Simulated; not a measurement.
## Single-point calculation of TiH₃

System: TiH₃ (Pm-3m, 4 atoms in the cell).
Method: DFT PBE, scalar-relativistic, plane waves, PAW, no spin polarisation.

The structure was made by swapping elements on the sites of another compound; it need not be a known phase. It belongs to a series of runs on one base structure; here: Cu3Au (L1_2) type (Pm-3m, No. 221). Figures and captions count atoms from 1; the log counts them from 0 in places.

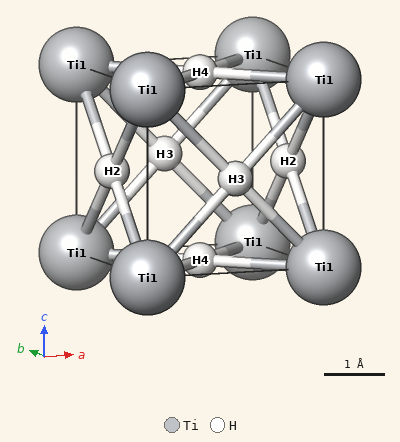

*The structure (ball-and-stick view of the cell of the calculation, seen slightly off an axis; atoms are numbered from 1 in the order of the input).*

## Input
```yaml
crystal:
  lattice:
    - [3.1747030018, 0.0, 0.0]
    - [0.0, 3.1747030018, 0.0]
    - [0.0, 0.0, 3.1747030018]
  atoms:
    - { symbol: Ti, position: [0.0, 0.0, 0.0] }
    - { symbol: H, position: [0.0, 0.5, 0.5] }
    - { symbol: H, position: [0.5, 0.0, 0.5] }
    - { symbol: H, position: [0.5, 0.5, 0.0] }
basis:
  ecutwfc: 420
kpoints:
  mp_grid: { grid: [6, 6, 6] }
hamiltonian:
  xc: pbe
scf:
  occupations: { method: gaussian, width: 0.1 }
  lower_state_search: "off"
output:
  forces: true
  stress: true
  eigenvalues: true
```

Run on 1 thread of Intel Xeon (Sapphire Rapids), 176 GiB of memory available, shared host.

Run as:
```bash
dft run input.yaml --threads 1 --pin off --max-ram 2560MiB --backend cpu --events-out ev --progress --plain --runs-dir out
```

## The program's output
```
Engine: dft, x86_64-unknown-linux-gnu
Pseudopotentials: kind: paw
Pseudopotential: Ti, paw, valence charge 12, recommended cutoff 420 eV (normal), Ti.paw
Pseudopotential: H, paw, valence charge 1, recommended cutoff 420 eV (normal), H.paw
Functional definition: PBE
  parameter kappa = 0.804
  parameter beta = 0.06672455060314922
  exchange = pbe_x(kappa = kappa, mu = beta*pi^2/3)
  correlation = pbe_c(beta = beta)
Crystal: 4 atoms, lattice volume = 31.997 Å³
Basis set: ecut = 420 eV, 619 PW (Γ), exchange–correlation on 48×48×48 points (8 copies of the dense FFT grid, shifted against one another)
Bands: 12, of which v1, the nominal top of the filled ones, is band 8 counted from 1 (7 counted from 0)
Symmetry: 48 space group operations
Space group: Pm-3m (ITA 221), of the structure as read, at distance tolerance 3.2e-5 Å
k-points: 20 of 216
Non-local potential: Ti, projectors of the file, l = 0: 3, l = 1: 2, l = 2: 3, l = 3: 1
Non-local potential: H, projectors of the file, l = 0: 2, l = 1: 1
PAW form: soft (Blöchl's): semilocal exchange-correlation on the pseudo side does not see the compensation charge
PAW one-centre angular grid: Ti, 590 points (default); XC on 64 Gauss nodes
PAW one-centre angular grid: H, 110 points (default); XC on 64 Gauss nodes
Initial density: superposition of atomic densities (neutral atoms: chi_scale 0, normalization atom), corrected by the library's trained network
Initial wavefunctions: pseudopotential atomic-orbital guess
Functional: x = pbe(κ = 0.804, μ = 0.2195149727645171), c = pbe(β = 0.06672455060314922)
SCF iter   1: F=—  HF=-2547.279745 eV  |F-HF|=—  |Δ(HF+E_count)|=         —  Δρ=9.98e-3  dr2=1.78e-2  ethr=1.77e-3  ⟨swp⟩=4.3  Hψ=1217  notcnv=0
preconditioner: auto → none  [metal: Δε(μ)=0.062 eV  Ē_g=5.624 eV  σ=0.100 eV  W_gap=0.34  n_scr=6 (ndim 8)  ℏωp=17.4 eV  f_vac=0.000  D(μ)=2.79/eV (n_scr^D=32)  sad-step TF]
SCF iter   2: F=—  HF=-2547.278545 eV  |F-HF|=—  |Δ(HF+E_count)|=   1.20e-3  Δρ=5.82e-3  dr2=6.54e-3  ethr=1.19e-4  ⟨swp⟩=1.4  Hψ=411  notcnv=0
SCF iter   3: F=—  HF=-2547.278353 eV  |F-HF|=—  |Δ(HF+E_count)|=   1.92e-4  Δρ=3.72e-4  dr2=3.48e-5  ethr=4.36e-5  ⟨swp⟩=2.0  Hψ=261  notcnv=0
SCF iter   4: F=—  HF=-2547.278361 eV  |F-HF|=—  |Δ(HF+E_count)|=   8.41e-6  Δρ=7.11e-5  dr2=8.12e-7  ethr=2.32e-7  ⟨swp⟩=2.3  Hψ=369  notcnv=0
iter 5 did not close the SCF: its close was put off for the readings that it lacked (scf_convergence_deferred on its scf_iter line)
SCF iter   5: F=-2547.278362 eV  HF=-2547.278362 eV  |F-HF|=1.36e-8  |Δ(HF+E_count)|=   1.72e-7  Δρ=8.59e-6  dr2=2.38e-8  ethr=5.42e-9  ⟨swp⟩=2.0  Hψ=357  notcnv=0
SCF iter   6: F=-2547.278362 eV  HF=-2547.278362 eV  |F-HF|=6.82e-11  |Δ(HF+E_count)|=   1.47e-9  Δρ=1.12e-6  dr2=3.56e-10  ethr=1.59e-10  ⟨swp⟩=2.9  Hψ=830  notcnv=0
the search or the solves at the SCF's close seem to have found levels that the self-consistency loop had missed (the run counts 3). By its estimate they hold under 1e-12 electrons; where the run keeps them, the occupations were computed again with them
SCF 1 converged in 6 iterations: F = -2547.278362 eV  dr2 = 3.56e-10
  greatest PAW one-centre occupation: 0.999 electrons in one spin orbital (limit 2), on the Ti atom at site 0 (counted from 0), in its partial waves of l = 0
```

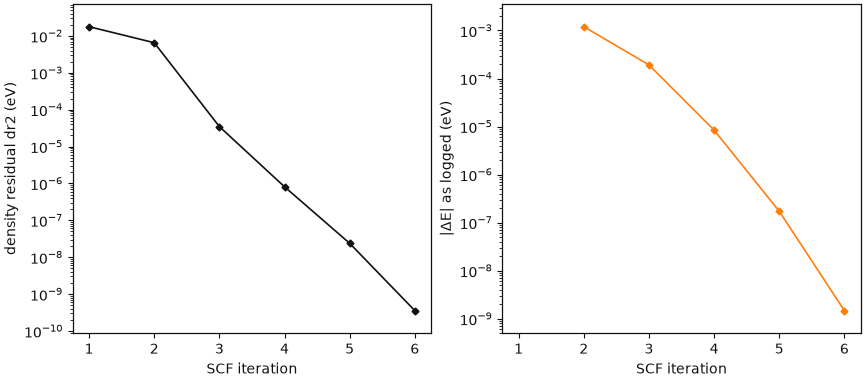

*Convergence of the self-consistent field: density residual dr2 and size of the energy change against the SCF iteration.*

The residual falls at every step.

```
SCF converged after 6 iterations
Free energy (F): -2547.278362 eV
Harris-Foulkes:  -2547.278362 eV  (|F-HF|=6.82e-11)
Internal energy: -2547.264587 eV  (E = F + TS)
E sigma→0 (E₀):  -2547.271474 eV
Entropy (-TS):   -0.013775 eV (-3.444 meV/atom)
Fermi energy:    7.493334 eV
--- Per-component energies (eV) ---
  E_band       = -231.847326
  E_kinetic    = 304.070681
  E_local      = -1064.836940  (includes V_loc(G=0)·N_el)
  E_nonlocal   = 11.185745
  E_hartree    = 421.118463
  E_xc         = -121.959369
  E_vxc        = -153.604654  (∫ρ·V_xc dr)
  E_paw        = -1047.904936  (= ΣΔE_a)
  E_vpaw       = -170.896670  (= ΣTr[D̂ρ^β])
  E_aug_tail   = -0.003021  (compensation charges beyond the density's cutoff)
  E_ewald      = -1048.935209
  E_smearing   = -0.013775  (= −TS)
  E_closure    = -0.000000  (closes the sum)
  Σ components = -2547.278362   (vs F -2547.278362, Δ=0.00e0)
--- Forces (eV/Å), atoms counted from 1 ---
  atom   1  Ti    -0.00000000    -0.00000000    -0.00000000
  atom   2  H      0.00000000     0.00000000     0.00000000
  atom   3  H      0.00000000    -0.00000000     0.00000000
  atom   4  H      0.00000000     0.00000000     0.00000000
  max |Σ_I F_I| component: 1.41e-30 eV/Å
--- Stress (GPa, compression-positive) ---
      -24.023770      -0.000000       0.000000
        0.000000     -24.023770       0.000000
        0.000000       0.000000     -24.023770
  P = ⅓ Tr σ = -24.0238 GPa (-240.238 kbar)
--- Band table (eV; the first three rows and the last of 20) ---
  k-point 0: bands = ["-50.2031", "-26.3362", "-26.3362", "-26.3362", "-1.8270", "4.8632", "4.8632", "9.0680", "9.0680", "9.0680", "11.8084", "11.8084"]
  k-point 1: bands = ["-50.1997", "-26.3759", "-26.3329", "-26.3329", "-1.4124", "4.6167", "5.1595", "8.7597", "8.7597", "9.0889", "10.8267", "11.1907"]
  k-point 2: bands = ["-50.1927", "-26.4546", "-26.3264", "-26.3264", "-0.2388", "3.4507", "5.9732", "8.2401", "8.2401", "9.1310", "9.7754", "10.0323"]
  k-point 19: bands = ["-50.1627", "-26.4517", "-26.4517", "-26.4517", "3.3356", "3.3356", "3.3356", "9.6647", "9.6647", "12.0355", "12.0355", "12.0355"]
```

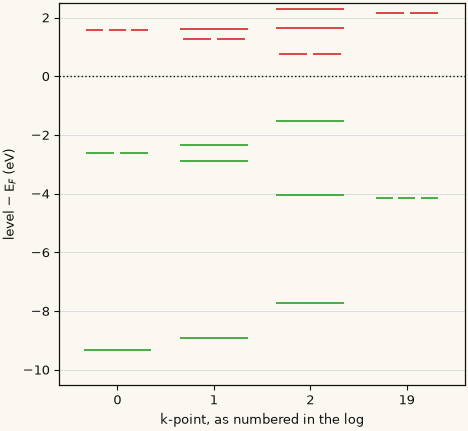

*Kohn–Sham levels near the Fermi level (dotted) at the few k-points that the log prints; levels within 0.02 eV of each other stand side by side.*

The system is metallic on the full mesh.

## Summary

- outcome: converged
- space group (tolerance 0.01 Å): Pm-3m (221)
- electrons treated: 15
- free energy: −2547.2784 eV
- Fermi energy: 7.493 eV
- gap on the k-point mesh: none (metallic)
- pressure: −24.02 GPa
- largest force (length of the vector): under 0.001 eV/Å
- wall time: 0.85 s
- peak memory: 0.31 GiB

## Remarks

The cell is under a tension of 24 GPa at this level, so it is not at its equilibrium volume.
